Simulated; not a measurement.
## Geometry relaxation, with input and output: SiN$_{2}$H$_{5}$ (part 1 of 2)

System: SiN$_{2}$H$_{5}$, multiplicity 2.
Method: B3LYP/def2-SVP, UKS.

Figures and captions count atoms from 1; the log counts them from 0 in places.

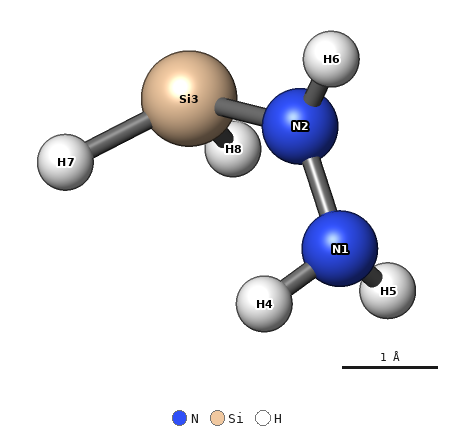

Figure 1. The structure as given in the input (ball-and-stick view, seen at a tilt; atoms are numbered from 1 in the order of the input). Bond lengths as drawn: H–N 1.00 to 1.01 Å, H–Si 1.49 Å, N–N 1.41 Å and N–Si 1.71 Å.

## Summary

```tsv
quantity	value
outcome	converged
total energy	−401.771346 hartree
basis functions	71
largest force	0.005 eV/Å
⟨S²⟩	0.752
SCF solution under orbital rotations	stable
dipole moment	0.78 D
hardware	1 thread of Intel Xeon (Sapphire Rapids), 64 GiB of memory available, shared host
wall time	44 s
peak memory	0.18 GiB
```

## Input file
```yaml
crystal:
  periodic: [false, false, false]
  atoms:
    - symbol: N
      position_ang: [-0.558800, 0.925000, -1.203100]
    - symbol: N
      position_ang: [-0.285500, 0.708200, 0.159700]
    - symbol: Si
      position_ang: [0.408400, -0.736600, 0.767500]
    - symbol: H
      position_ang: [0.267900, 0.761300, -1.767500]
    - symbol: H
      position_ang: [-1.290500, 0.297600, -1.515600]
    - symbol: H
      position_ang: [-0.377500, 1.549300, 0.701800]
    - symbol: H
      position_ang: [1.729200, -1.040000, 0.139600]
    - symbol: H
      position_ang: [-0.469800, -1.907300, 0.484500]
basis:
  gaussian: {orbitals: def2-SVP}
magnetization: {spin_polarized: true, initial_magnetization: 1}
hamiltonian: {xc: {name: B3LYP}}
relax: {}
```

Launched with:
```bash
dft run run.yaml --threads 1 --pin off --max-ram 3480MiB --events-out events.jsonl --progress --plain --runs-dir runs
```

## What the program printed
```
The last accepted step is kept in runs//last_step.txt (removed where the run ends without a failure and the disk answers)
Functional definition: B3LYP
  name "B3LYP"
  parameter a0 = 0.2
  parameter ax = 0.72
  parameter ac = 0.81
  exchange = (1 - a0 - ax)*slater_x + ax*b88_x + a0*exact_x
  correlation = (1 - ac)*vwn_rpa_c + ac*lyp_c
771 factors; integrals over basis functions are off by at most 2.9e-4 eV
mean field evaluation 1: about -10926.5301 eV, gradient 3.7e1 eV
mean field evaluation 2: about -10905.8240 eV, gradient 7.1e1 eV
mean field evaluation 4: about -10932.4647 eV, gradient 4.2e0 eV
mean field evaluation 8: about -10932.5594 eV, gradient 2.2e-1 eV
mean field evaluation 16: about -10932.5598 eV, gradient 1.2e-4 eV
mean field -10932.55980078 eV, -401.7641623236 hartree, gradient 1.8e-5 eV, S^2 0.751606; 0 other end points of the search recorded, 0 dependent functions left out
the calculation of the forces begins
reference -10932.56004041 eV, -401.7641711296 hartree; 17, 16 occupied and 54, 55 virtual orbitals, 771 factors
relax step   1: F+E_penalty+E_count = -10932.55980078 eV  Δ(F+E_penalty+E_count) = +0.000e0 eV  max|allowed force component| = 4.424e-1 eV/Å  Δτ_max = 0.0000 Å  (28 SCF iters, accepted)
these checks for a lower state are left out or cut short: starts, cluster_reference, orbital_swaps, neighbouring_geometries, increment
771 factors; integrals over basis functions are off by at most 3.0e-4 eV
mean field -10932.57744878 eV, -401.7648108754 hartree, gradient 5.6e-5 eV, S^2 0.751656; 0 other end points of the search recorded, 0 dependent functions left out
[... from here on the field's lines of each further geometry are left out, up to the last ...]
relax step   2: F+E_penalty+E_count = -10932.57744878 eV  Δ(F+E_penalty+E_count) = -1.765e-2 eV  max|allowed force component| = 2.320e-1 eV/Å  Δτ_max = 0.0379 Å  (27 SCF iters, accepted)
relax step   3: F+E_penalty+E_count = -10932.58060531 eV  Δ(F+E_penalty+E_count) = -3.157e-3 eV  max|allowed force component| = 6.678e-2 eV/Å  Δτ_max = 0.0142 Å  (28 SCF iters, accepted)
relax step   4: F+E_penalty+E_count = -10932.58130482 eV  Δ(F+E_penalty+E_count) = -6.995e-4 eV  max|allowed force component| = 1.575e-2 eV/Å  Δτ_max = 0.0159 Å  (25 SCF iters, accepted)
relax step   5: F+E_penalty+E_count = -10932.58987645 eV  Δ(F+E_penalty+E_count) = -8.572e-3 eV  max|allowed force component| = 1.795e-1 eV/Å  Δτ_max = 0.1617 Å  (30 SCF iters, accepted)
relax step   6: F+E_penalty+E_count = -10932.59793239 eV  Δ(F+E_penalty+E_count) = -8.056e-3 eV  max|allowed force component| = 2.903e-1 eV/Å  Δτ_max = 0.0988 Å  (31 SCF iters, accepted)
relax step   7: F+E_penalty+E_count = -10932.61211454 eV  Δ(F+E_penalty+E_count) = -1.418e-2 eV  max|allowed force component| = 3.362e-1 eV/Å  Δτ_max = 0.1992 Å  (30 SCF iters, accepted)
relax step   8: F+E_penalty+E_count = -10932.63242769 eV  Δ(F+E_penalty+E_count) = -2.031e-2 eV  max|allowed force component| = 3.411e-1 eV/Å  Δτ_max = 0.1257 Å  (30 SCF iters, accepted)
relax step   9: F+E_penalty+E_count = -10932.66886324 eV  Δ(F+E_penalty+E_count) = -3.644e-2 eV  max|allowed force component| = 2.142e-1 eV/Å  Δτ_max = 0.2000 Å  (30 SCF iters, accepted)
relax step  10: F+E_penalty+E_count = -10932.70006044 eV  Δ(F+E_penalty+E_count) = -3.120e-2 eV  max|allowed force component| = 1.630e-1 eV/Å  Δτ_max = 0.2000 Å  (31 SCF iters, accepted)
relax step  11: F+E_penalty+E_count = -10932.72863904 eV  Δ(F+E_penalty+E_count) = -2.858e-2 eV  max|allowed force component| = 1.111e-1 eV/Å  Δτ_max = 0.2000 Å  (29 SCF iters, accepted)
relax step  12: F+E_penalty+E_count = -10932.73971369 eV  Δ(F+E_penalty+E_count) = -1.107e-2 eV  max|allowed force component| = 3.075e-1 eV/Å  Δτ_max = 0.1970 Å  (31 SCF iters, accepted)
relax step  13: F+E_penalty+E_count = -10932.75040157 eV  Δ(F+E_penalty+E_count) = -1.069e-2 eV  max|allowed force component| = 2.765e-1 eV/Å  Δτ_max = 0.1460 Å  (30 SCF iters, accepted)
relax step  14: F+E_penalty+E_count = -10932.75407228 eV  Δ(F+E_penalty+E_count) = -3.671e-3 eV  max|allowed force component| = 5.348e-2 eV/Å  Δτ_max = 0.0577 Å  (27 SCF iters, accepted)
relax step  15: F+E_penalty+E_count = -10932.75463672 eV  Δ(F+E_penalty+E_count) = -5.644e-4 eV  max|allowed force component| = 2.857e-2 eV/Å  Δτ_max = 0.0203 Å  (27 SCF iters, accepted)
relax step  16: F+E_penalty+E_count = -10932.75475455 eV  Δ(F+E_penalty+E_count) = -1.178e-4 eV  max|allowed force component| = 2.785e-2 eV/Å  Δτ_max = 0.0235 Å  (27 SCF iters, accepted)
relax step  17: F+E_penalty+E_count = -10932.75499447 eV  Δ(F+E_penalty+E_count) = -2.399e-4 eV  max|allowed force component| = 1.285e-2 eV/Å  Δτ_max = 0.0125 Å  (25 SCF iters, accepted)
relax step  18: F+E_penalty+E_count = -10932.75502797 eV  Δ(F+E_penalty+E_count) = -3.351e-5 eV  max|allowed force component| = 1.361e-2 eV/Å  Δτ_max = 0.0082 Å  (26 SCF iters, accepted)
the calculation of the forces begins
reference -10932.75527550 eV, -401.7713458871 hartree; 17, 16 occupied and 54, 55 virtual orbitals, 771 factors
relax step  19: F+E_penalty+E_count = -10932.75504271 eV  Δ(F+E_penalty+E_count) = -1.474e-5 eV  max|allowed force component| = 4.355e-3 eV/Å  Δτ_max = 0.0024 Å  (21 SCF iters, accepted)
```

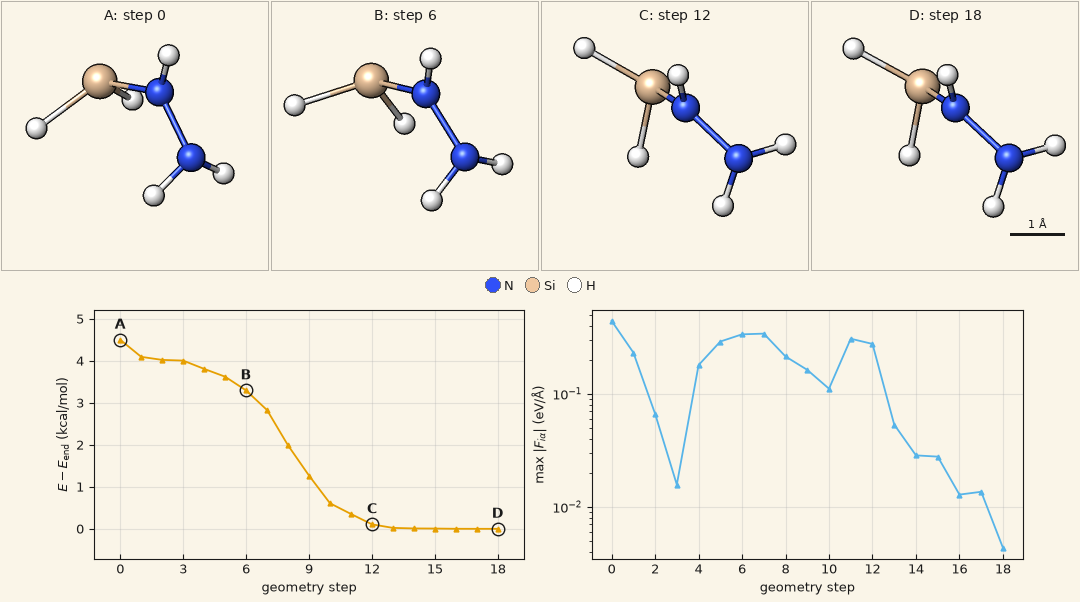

Figure 2. Frames of the relaxation (ball-and-stick view, seen at a tilt) above the curves, on which the letters mark them (the first geometry is step 0 here and step 1 in the log).

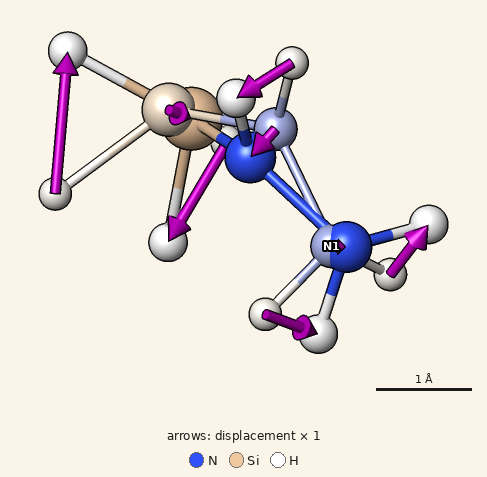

Figure 3. Start (faint) and end (solid) with the displacements as pink arrows, at true length (ball-and-stick view, seen at a tilt). The two geometries are laid on each other by the best rigid fit. H7 moves most after the best rigid fit: 1.52 Å. Largest moves by element: H 1.52 Å, N 0.40 Å, Si 0.36 Å. Among the contacts that change: N2–Si3 1.714 → 1.750 Å, Si3–H8 1.491 → 1.505 Å, N2–H6 1.005 → 1.017 Å, Si3–H7 1.494 → 1.502 Å. Among the angles that change: N2–Si3–H7 112.3° → 105.7°, N2–Si3–H8 110.9° → 106.7°, H7–Si3–H8 106.4° → 110.2°. Over 18 geometry steps the energy falls by 4.50 kcal/mol. Largest force component: 0.44 eV/Å at the start, 0.0044 eV/Å at the end. (Atoms are counted from 1 in the order of the input.)

```
771 factors; integrals over basis functions are off by at most 4.1e-4 eV
mean field -10932.75504271 eV, -401.7713373321 hartree, gradient 4.3e-5 eV, S^2 0.752372; 1 other end points of the search recorded, 0 dependent functions left out
the calculation of the forces begins
reference -10932.75527550 eV, -401.7713458871 hartree; 17, 16 occupied and 54, 55 virtual orbitals, 771 factors
Total energy: -10932.75527550 eV, -401.7713458871 hartree
Atom 0 at    -0.760376     0.970338    -1.202977 Å, force    -0.004355     0.001068    -0.003156 eV/Å
Atom 1 at     0.049227     0.651281    -0.092715 Å, force     0.002994    -0.001568     0.002993 eV/Å
Atom 2 at     0.197641    -0.926173     0.649850 Å, force     0.001395     0.000852    -0.000158 eV/Å
Atom 3 at    -0.473068     0.401393    -2.001075 Å, force     0.000640    -0.000166     0.000168 eV/Å
Atom 4 at    -1.742974     0.752857    -1.015461 Å, force     0.001147     0.000741     0.000143 eV/Å
Atom 5 at     0.336267     1.488817     0.408127 Å, force    -0.000732    -0.001173    -0.000219 eV/Å
Atom 6 at     1.440745    -0.864970     1.490966 Å, force    -0.000576     0.000178     0.000288 eV/Å
Atom 7 at     0.375938    -1.916043    -0.469815 Å, force    -0.000512     0.000067    -0.000060 eV/Å
Dipole moment:    -0.144817     0.039093    -0.063015 e Å
```

## Trajectory as extended XYZ (Å, eV, eV/Å), 19 frames, from step=1 to step=19
```
8
Properties=species:S:1:pos:R:3:forces:R:3 step=1 energy=-10932.55980
N    -0.5588    0.9250   -1.2031   -0.0863   0.2463   0.0734
N    -0.2855    0.7082    0.1597   -0.1625   0.3746  -0.0177
Si    0.4084   -0.7366    0.7675    0.1807  -0.4424   0.1846
H     0.2679    0.7613   -1.7675    0.2639  -0.0677  -0.2690
H    -1.2905    0.2976   -1.5156   -0.2546  -0.2274  -0.1945
H    -0.3775    1.5493    0.7018   -0.0399   0.3326   0.2378
H     1.7292   -1.0400    0.1396    0.2249  -0.0380  -0.0261
H    -0.4698   -1.9073    0.4845   -0.1263  -0.1780   0.0115
8
Properties=species:S:1:pos:R:3:forces:R:3 step=2 energy=-10932.57745
N    -0.5656    0.9323   -1.2081   -0.0397   0.1003   0.0135
N    -0.2811    0.7165    0.1586   -0.0834   0.1905  -0.0700
Si    0.4088   -0.7486    0.7568    0.1305  -0.2320   0.1855
H     0.2608    0.7730   -1.7856    0.0571  -0.0283  -0.0675
H    -1.3013    0.3007   -1.5234   -0.0590  -0.0664  -0.0535
H    -0.3758    1.5593    0.7100   -0.0087   0.0717   0.0481
H     1.7573   -1.0479    0.1638    0.0081  -0.0200  -0.0154
H    -0.4796   -1.9279    0.4948   -0.0049  -0.0157  -0.0407
8
Properties=species:S:1:pos:R:3:forces:R:3 step=3 energy=-10932.58060
N    -0.5693    0.9339   -1.2094   -0.0087   0.0159   0.0249
N    -0.2771    0.7231    0.1591   -0.0214   0.0609  -0.0400
Si    0.4108   -0.7511    0.7658    0.0355  -0.0668   0.0291
H     0.2559    0.7743   -1.7927   -0.0130  -0.0145   0.0072
H    -1.3055    0.2975   -1.5224    0.0106  -0.0070   0.0007
H    -0.3762    1.5677    0.7109    0.0043  -0.0139  -0.0153
H     1.7598   -1.0579    0.1735    0.0000   0.0084   0.0100
H    -0.4751   -1.9299    0.4821   -0.0074   0.0170  -0.0166
8
Properties=species:S:1:pos:R:3:forces:R:3 step=4 energy=-10932.58130
N    -0.5721    0.9335   -1.2088   -0.0039  -0.0051   0.0157
N    -0.2735    0.7254    0.1586    0.0087  -0.0034  -0.0028
Si    0.4112   -0.7532    0.7676   -0.0100   0.0091  -0.0122
H     0.2507    0.7700   -1.7947   -0.0157  -0.0076   0.0087
H    -1.3086    0.2947   -1.5172    0.0091   0.0030   0.0050
H    -0.3721    1.5704    0.7098    0.0069  -0.0120  -0.0143
H     1.7651   -1.0571    0.1847   -0.0011   0.0012   0.0145
H    -0.4774   -1.9262    0.4669    0.0060   0.0147  -0.0145
```
